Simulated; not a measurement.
**GaS/GaS (GaSe type bilayer): the gap up the ladder of methods**

What gap does each level of theory give for GaS/GaS (GaSe type bilayer), and in what time?

Main program and level: unnamed code; density functionals, hybrids and G0W0, plane waves, PAW.

### 1. Set-up

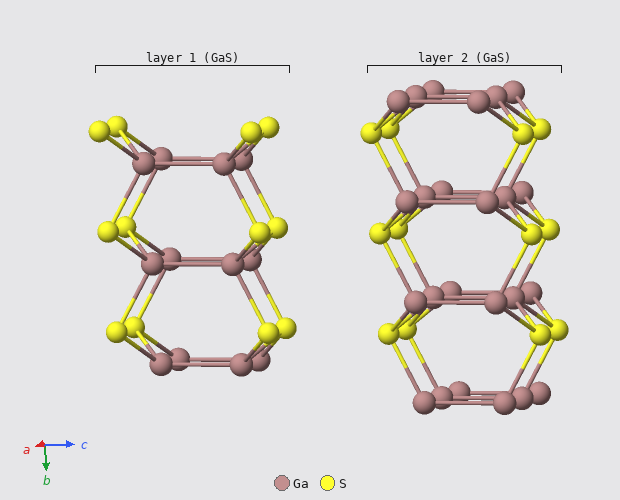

The starting structure, seen from the side, with the c axis across the page (gallium pink, sulfur yellow). 2×3×1 cells are drawn. Some periodic images of atoms are drawn too.

The cell holds 8 atoms: 4 Ga and 4 S. Its edges and angles: a = 3.591 Å, b = 3.591 Å, c = 49.100 Å, α = 90.0°, β = 90.0°, γ = 120.0°. Regions: layer 1 (GaS), 4 atoms (2 Ga and 2 S); layer 2 (GaS), 4 atoms (2 Ga and 2 S). Vacuum lies along c.

The structure was relaxed with PBE-D3(BJ). The runs that relaxed it are not among those shown. The Coulomb interaction is cut off across the vacuum.

The logs state that the PAW files were generated under PBE.

### 2. PBE on the 6×6×1 mesh

Levels along a band path and on the mesh show where this functional puts the band edges.

This step: DFT, PBE, plane waves, PAW; PAW set soft_1.

Input file input.yaml:

```yaml
crystal:
  lattice:
    - [3.5909812061, 0.0, 0.0]
    - [-1.795490603, 3.109880949, 0.0]
    - [0.0, 0.0, 49.1]
  atoms:
    - { symbol: Ga, position: [0.3333333333, 0.6666666667, 0.4404064274] }
    - { symbol: Ga, position: [0.3333333333, 0.6666666667, 0.3905247651] }
    - { symbol: S, position: [0.6666666667, 0.3333333333, 0.4626274404] }
    - { symbol: S, position: [0.6666666667, 0.3333333333, 0.3682742222] }
    - { symbol: Ga, position: [0.0, 0.0, 0.6094752349] }
    - { symbol: Ga, position: [0.0, 0.0, 0.5595935726] }
    - { symbol: S, position: [0.6666666667, 0.3333333333, 0.6317257778] }
    - { symbol: S, position: [0.6666666667, 0.3333333333, 0.5373725596] }
  periodic: [true, true, false]
kpoints:
  mp_grid: { grid: [6, 6, 1] }
  band_path:
    path:
      - [0, 0, 0]
      - [0.5, 0, 0]
      - [0.3333333333333, 0.3333333333333, 0]
      - [0, 0, 0]
    npoints: 10
hamiltonian:
  xc: pbe
  pseudopotentials: { kind: paw, paw: { folder: soft_1 } }
scf:
  occupations: { method: fermi_dirac, width: 0.02 }
  n_extra_bands: 6
output:
  eigenvalues: true
  write_density: true
  write_potential: true
  elf: true
  volumetric_format: npy
```

Launch:

```console
$ dft run input.yaml --threads 4 --pin off --max-ram 17510MiB --backend cpu --events-out ev --progress --plain --runs-dir out
```

Numbers of over 12 decimals in the logs are rounded to 6 here.

Log:

```text
scf.n_extra_bands = 6 over 38 filled bands (N_el = 76.0): the run solves 44 bands
Engine: dft, aarch64-unknown-linux-gnu
Pseudopotentials: kind: paw
Pseudopotential: Ga, paw, valence charge 13, recommended cutoff 420 eV (normal), soft_1/Ga.paw
Pseudopotential: S, paw, valence charge 6, recommended cutoff 420 eV (normal), soft_1/S.paw
Functional definition: PBE
  parameter kappa = 0.804
  parameter beta = 0.066725
  exchange = pbe_x(kappa = kappa, mu = beta*pi^2/3)
  correlation = pbe_c(beta = beta)
Crystal: 8 atoms, lattice volume = 548.325 Å³
Basis set: ecut = 420 eV, 10533 PW (Γ)
Bands: 44, of which v1, the nominal top of the filled ones, is band 38 counted from 1 (37 counted from 0)
Symmetry: 12 space group operations
Space group: P-3m1 (ITA 164), of the structure as read, at distance tolerance 8.2e-5 Å
k-points: 7 of 36
Non-local potential: Ga, projectors of the file, l = 0: 2, l = 1: 2, l = 2: 3, l = 3: 1
Non-local potential: S, projectors of the file, l = 0: 2, l = 1: 2, l = 2: 1
PAW form: soft (Blöchl's): semilocal exchange-correlation on the pseudo side does not see the compensation charge
PAW one-centre angular grid: Ga, 590 points (default); XC on 64 Gauss nodes
PAW one-centre angular grid: S, 110 points (default); XC on 64 Gauss nodes
Initial density: superposition of atomic densities (neutral atoms: chi_scale 0, normalization atom)
Initial wavefunctions: pseudopotential atomic-orbital guess
Functional: x = pbe(κ = 0.804, μ = 0.219515), c = pbe(β = 0.066725)
SCF iter   1: F=—  HF=-18746.431055 eV  |F-HF|=—  |Δ(HF+E_count)|=         —  Δρ=2.46e-2  dr2=3.80e0  ethr=3.10e-3  ⟨swp⟩=12.4  Hψ=1845  notcnv=0
preconditioner: auto → Resta (q_TF=auto, 1.963 Å⁻¹)  ε∞=2.1  [insulator: Δε(μ)=2.436 eV  Ē_g=13.327 eV  σ=0.020 eV  W_gap=1.00  n_scr=30 (ndim 8)  ℏωp=13.8 eV  f_vac=0.661  D(μ)=0.00/eV (n_scr^D=0)  ε∞_Penn≈2.1  vacuum switching on, ρ_ref=1.3e-2 e/Å³]
SCF iter   2: F=—  HF=-18745.609146 eV  |F-HF|=—  |Δ(HF+E_count)|=   8.22e-1  Δρ=1.30e-2  dr2=7.34e-1  ethr=3.10e-3  ⟨swp⟩=5.0  Hψ=810  notcnv=0  defer=14
SCF iter   3: F=—  HF=-18745.557940 eV  |F-HF|=—  |Δ(HF+E_count)|=   5.12e-2  Δρ=5.63e-3  dr2=1.67e-1  ethr=9.66e-4  ⟨swp⟩=4.3  Hψ=666  notcnv=0  defer=14
SCF iter   4: F=—  HF=-18745.546394 eV  |F-HF|=—  |Δ(HF+E_count)|=   1.15e-2  Δρ=1.57e-3  dr2=9.40e-3  ethr=2.20e-4  ⟨swp⟩=3.7  Hψ=732  notcnv=0  defer=14
SCF iter   5: F=—  HF=-18745.547026 eV  |F-HF|=—  |Δ(HF+E_count)|=   6.33e-4  Δρ=3.40e-4  dr2=5.77e-4  ethr=1.24e-5  ⟨swp⟩=2.6  Hψ=665  notcnv=0  defer=14
SCF iter   6: F=—  HF=-18745.546869 eV  |F-HF|=—  |Δ(HF+E_count)|=   1.57e-4  Δρ=1.50e-4  dr2=2.43e-4  ethr=7.59e-7  ⟨swp⟩=3.0  Hψ=759  notcnv=0  defer=14
SCF iter   7: F=—  HF=-18745.546983 eV  |F-HF|=—  |Δ(HF+E_count)|=   1.14e-4  Δρ=9.29e-5  dr2=3.33e-4  ethr=3.20e-7  ⟨swp⟩=3.1  Hψ=618  notcnv=0  defer=14
SCF iter   8: F=—  HF=-18745.546956 eV  |F-HF|=—  |Δ(HF+E_count)|=   2.71e-5  Δρ=2.52e-5  dr2=1.16e-5  ethr=3.20e-7  ⟨swp⟩=2.7  Hψ=408  notcnv=0  defer=14
SCF iter   9: F=—  HF=-18745.546978 eV  |F-HF|=—  |Δ(HF+E_count)|=   2.22e-5  Δρ=1.47e-5  dr2=1.14e-6  ethr=1.53e-8  ⟨swp⟩=3.3  Hψ=703  notcnv=0  defer=14
SCF iter  10: F=-18745.546978 eV  HF=-18745.546978 eV  |F-HF|=3.20e-8  |Δ(HF+E_count)|=   2.34e-7  Δρ=2.58e-6  dr2=4.60e-8  ethr=1.32e-10  ⟨swp⟩=14.6  Hψ=1739  notcnv=0
SCF 1 converged in 10 iterations: F = -18745.546978 eV  dr2 = 4.60e-8
[...]
NSCF: frozen V_eff on 31 k-points
WARN: The output density's exchange-correlation potential varies sharply where the density is thin. Do not read a vacuum level from v_tot or v_xc, or from such a field of the output density. On a cell that repeats whose density bears no net charge and no dipole along the vacuum's axis use v_es (v_loc + v_h of the components); under efield.dipole_correction with no amplitude use v_es + v_field, which holds any externa [...]
SCF converged after 10 iterations
Free energy (F): -18745.546978 eV
Harris-Foulkes:  -18745.546978 eV  (|F-HF|=3.20e-8)
Internal energy: -18745.546978 eV  (E = F + TS)
E sigma→0 (E₀):  -18745.546978 eV
Fermi energy:    -4.925232 eV
--- Per-component energies (eV) ---
  E_band       = -1218.481763
  E_kinetic    = 867.667016
  E_local      = -340609.096377  (includes V_loc(G=0)·N_el)
  E_nonlocal   = -233.469855
  E_hartree    = 170488.055197
  E_xc         = -607.491139
  E_vxc        = -552.668788  (∫ρ·V_xc dr)
  E_paw        = -10400.442747  (= ΣΔE_a)
  E_vpaw       = -1667.039860  (= ΣTr[D̂ρ^β])
  E_aug_tail   = -0.000837  (compensation charges beyond the density's cutoff)
  E_ewald      = 161749.231766
  E_smearing   = -0.000000  (= −TS)
  E_closure    = 0.000000  (closes the sum)
  Σ components = -18745.546978   (vs F -18745.546978, Δ=0.00e0)
--- Band table (eV; the first three rows and the last of 7) ---
  k-point 0: bands = [... 34 lower, -6.9800, -6.9800, -6.6123, -6.1023, -3.7567, -3.5081, -2.6287, -2.5739, ... 2 higher]
  k-point 1: bands = [... 34 lower, -7.3542, -7.3308, -6.4560, -6.0510, -2.7803, -2.6332, -2.3795, -2.3202, ... 2 higher]
  k-point 2: bands = [... 34 lower, -7.9339, -7.9083, -6.8035, -6.5836, -3.5808, -3.4279, -3.0471, -3.0212, ... 2 higher]
  k-point 6: bands = [... 34 lower, -7.9621, -7.6260, -7.6260, -7.6225, -3.5347, -3.5347, -2.3816, -2.3816, ... 2 higher]
```

Elapsed: 18 s, on 4 threads of Arm Neoverse N1, shared host; peak memory 1 GiB.

This step gave:

```
filled bands                    : 38
gap                             : 2.227 eV
valence top at                  : k = (0.067, 0.067, 0.000)
conduction bottom at            : M
least direct gap                : 2.346 eV
cell height                     : 49.10 Å
thickness between outer atoms   : 12.94 Å
ionisation potential (top face) : 6.040 eV
electron affinity (top face)    : 3.813 eV
```

Over mesh and path the gap is 2.227 eV, from k = (0.067, 0.067, 0.000) to k = (0.500, 0.000, 0.000). The least direct gap found is 2.346 eV, at k = Γ. On the 6×6×1 mesh alone the same run gives 2.238 eV, so that mesh misses an edge of PBE: 2.238 − 2.227 = +0.011 eV. The program's warnings for this run: xc potential rough in thin density.

### 3. PBE+SOC on the 6×6×1 mesh

This run has two-component orbitals with spin-orbit coupling.

This step: DFT, PBE with spin-orbit coupling, plane waves, PAW; PAW set soft_1.

Changes to input.yaml since step 2:

```diff
@@ -19,18 +19,17 @@
     path:
-      - [0, 0, 0]
-      - [0.5, 0, 0]
-      - [0.3333333333333, 0.3333333333333, 0]
-      - [0, 0, 0]
-    npoints: 10
+      - [0.0, 0.0, 0.0]
+      - [0.5, 0.0, 0.0]
+      - [0.3333333333, 0.3333333333, 0.0]
+      - [0.0666666667, 0.0666666667, 0.0]
+    npoints: 1
 hamiltonian:
   xc: pbe
-  pseudopotentials: { kind: paw, paw: { folder: soft_1 } }
+  pseudopotentials: { kind: paw_fr, paw: { folder: soft_1 } }
 scf:
-  occupations: { method: fermi_dirac, width: 0.02 }
-  n_extra_bands: 6
+  occupations: { method: fixed }
+  n_extra_bands: 12
+magnetization:
+  noncollinear: true
+  spin_orbit: true
 output:
   eigenvalues: true
-  write_density: true
-  write_potential: true
-  elf: true
-  volumetric_format: npy
```

Log:

```text
[...]
non-collinear run that drives no moment, with spin-orbit: no starting moment large enough to seed its density (crystal.atoms[].spin), no starting occupations that ask for one, no magnetisation constraint and no magnetic field, so the semilocal B_xc is pinned to zero
Crystal: 8 atoms, lattice volume = 548.325 Å³
Basis set: ecut = 420 eV, 10533 PW (Γ)
Bands: 88, of which v1, the nominal top of the filled ones, is band 76 counted from 1 (75 counted from 0)
Symmetry: 12 space group operations + 12 with time reversal
[...]
k-points: 7 of 36
Projection manifold: j_resolved (fully-relativistic pseudo-atomic orbitals)
[...]
SCF iter   1: F=—  HF=-18746.760256 eV  |F-HF|=—  |Δ(HF+E_count)|=         —  Δρ=2.46e-2  dr2=3.75e0  dr2_m=0.00e0 (ungated)  ethr=3.10e-3  |M|=0.00e0 ∫|m|=0.00e0 μB  |m|>n=0.0e0 m-floor=0.0e0 τ_xc=0.0e0  β_m=0.30  ⟨swp⟩=6.9  Hψ=1667  notcnv=0  defer=50
[...]
site 3: m = (+0.0000, +0.0000, +0.0000) μB, |m| = 0.0000 μB  (R = 0.97 Å)
  site 4: m = (+0.0000, +0.0000, +0.0000) μB, |m| = 0.0000 μB  (R = 0.97 Å)
  site 5: m = (+0.0000, +0.0000, +0.0000) μB, |m| = 0.0000 μB  (R = 0.97 Å)
  site 6: m = (+0.0000, +0.0000, +0.0000) μB, |m| = 0.0000 μB  (R = 0.97 Å)
  site 7: m = (+0.0000, +0.0000, +0.0000) μB, |m| = 0.0000 μB  (R = 0.97 Å)
Free energy (F): -18745.889099 eV
[...]
Internal energy: -18745.889099 eV  (E = F + TS)
E sigma→0 (E₀):  -18745.889099 eV
Fermi energy:    -6.050001 eV
[...]
--- Band table (eV; the first three rows and the last of 7) ---
  k-point 0: bands = [... 72 lower, -6.6070, -6.6070, -6.0997, -6.0997, -3.7561, -3.7561, -3.5076, -3.5076, ... 8 higher]
  k-point 1: bands = [... 72 lower, -6.4545, -6.4545, -6.0500, -6.0500, -2.7797, -2.7797, -2.6329, -2.6329, ... 8 higher]
  k-point 2: bands = [... 72 lower, -6.8026, -6.8026, -6.5828, -6.5828, -3.5806, -3.5806, -3.4277, -3.4277, ... 8 higher]
  k-point 6: bands = [... 72 lower, -7.6218, -7.6218, -7.6161, -7.6161, -3.5441, -3.5441, -3.5238, -3.5238, ... 8 higher]
[key lines of the parts left out:]
SCF converged after 10 iterations
Magnetization: |M| = 0.0000 μB,  M = (+0.0000, +0.0000, +0.0000) μB
```

Run time: 76 s. Hardware: 4 threads; peak memory 2.9 GiB.

Numbers from this step:

| Item | Value |
| --- | --- |
| gap | 2.226 eV |
| valence top at | k = (0.067, 0.067, 0.000) |
| conduction bottom at | M |
| least direct gap | 2.344 eV |
| cell height | 49.10 Å |
| thickness between outer atoms | 12.94 Å |
| ionisation potential (top face) | 6.038 eV |
| electron affinity (top face) | 3.813 eV |

Over mesh and listed points the gap is 2.226 eV, from k = (0.067, 0.067, 0.000) to k = (0.500, 0.000, 0.000). The least direct gap found is 2.344 eV, at k = Γ. On the 6×6×1 mesh alone the same run gives 2.237 eV, so that mesh misses an edge of PBE+SOC: 2.237 − 2.226 = +0.011 eV. PBE+SOC against PBE: 2.226 − 2.227 = −0.001 eV, with the same mesh, set of files (read in its fully relativistic form for the spin-orbit run) and cutoff, and both edges at the same k points. The spin-orbit run sees mesh and listed points alone, so its gap is an upper bound: the coupling can move an edge off these points, and the change over the zone, its sign included where it is small, is not known.

### 4. HSE06 on the 6×6×1 mesh

HSE06 mixes in a quarter of exact exchange at short range.

This step: DFT, HSE06, plane waves, PAW; PAW set soft_1.

Changes to input.yaml since step 3:

```diff
@@ -25,10 +25,7 @@
 hamiltonian:
-  xc: pbe
-  pseudopotentials: { kind: paw_fr, paw: { folder: soft_1 } }
+  xc: hse06
+  pseudopotentials: { kind: paw, paw: { folder: soft_1 } }
 scf:
   occupations: { method: fixed }
-  n_extra_bands: 12
-magnetization:
-  noncollinear: true
-  spin_orbit: true
+  n_extra_bands: 6
 output:
```

Log:

```text
[...]
davidson cushion auto → on  (no smearing: the cushion is to keep the highest requested band from converging to the state above it; pin scf.eigensolver.cushion to override)
Crystal: 8 atoms, lattice volume = 548.325 Å³
Basis set: ecut = 420 eV, 10533 PW (Γ)
Bands: 44, of which v1, the nominal top of the filled ones, is band 38 counted from 1 (37 counted from 0)
Symmetry: 12 space group operations
[...]
k-points: 7 of 36
[...]
k-point 0: bands = [... 34 lower, -7.6734, -7.6734, -7.2217, -6.6851, -3.3379, -3.0777, -2.2140, -2.1495, ... 2 higher]
  k-point 1: bands = [... 34 lower, -8.0791, -8.0537, -7.0736, -6.6462, -2.3104, -2.1568, -2.0214, -1.9428, ... 2 higher]
  k-point 2: bands = [... 34 lower, -8.7131, -8.6854, -7.4429, -7.2043, -3.3772, -3.2148, -2.6087, -2.5894, ... 2 higher]
  k-point 6: bands = [... 34 lower, -8.8046, -8.4328, -8.2958, -8.2958, -3.4139, -3.4139, -1.8773, -1.8773, ... 2 higher]
  the weakly bound empty levels are not read free of the cell's end (exact_exchange)
[key lines of the parts left out:]
Free energy (F): -18749.893546 eV
Fermi energy:    -6.646191 eV
```

The job ended after 6.1 min (4 threads; peak memory 9.7 GiB; 23 min of CPU time).

Numbers from this step:

| Property | Result |
| --- | --- |
| gap | 2.973 eV |
| valence top at | k = (0.067, 0.067, 0.000) |
| conduction bottom at | M |
| least direct gap | 3.347 eV |
| ionisation potential (top face) | 6.631 eV |
| electron affinity (top face) | 3.659 eV |
| exact-exchange fraction | 0.25 |

Over mesh and listed points the gap is 2.973 eV, from k = (0.067, 0.067, 0.000) to k = (0.500, 0.000, 0.000). The least direct gap found is 3.347 eV, at k = Γ. On the 6×6×1 mesh alone the same run gives 2.987 eV, so that mesh misses an edge of HSE06: 2.987 − 2.973 = +0.014 eV. HSE06 against PBE: 2.973 − 2.227 = +0.746 eV, with the same mesh, files and cutoff, and both edges at the same k points.

(Part 1 of 2 ends here.)

[Paths, hosts, dates, memory and timing lines, banners, echoed tables and standing remarks are left out of the program output.]

[Logs are printed without paths, hosts, clocks, repeated set-up lines and the standing remarks that a program may print on its own settings, such as how far it seeks lower states.]

[Runs of the session that timed out or met a known fault of the program may be left out.]

[Cells called generated may have been cut or substituted from an entry of the Crystallography Open Database or the Materials Project.]

[Hosts, paths, dates, database ids (printed as entryN), source tags and the programs' standing remarks are cut or masked in the printed files.]
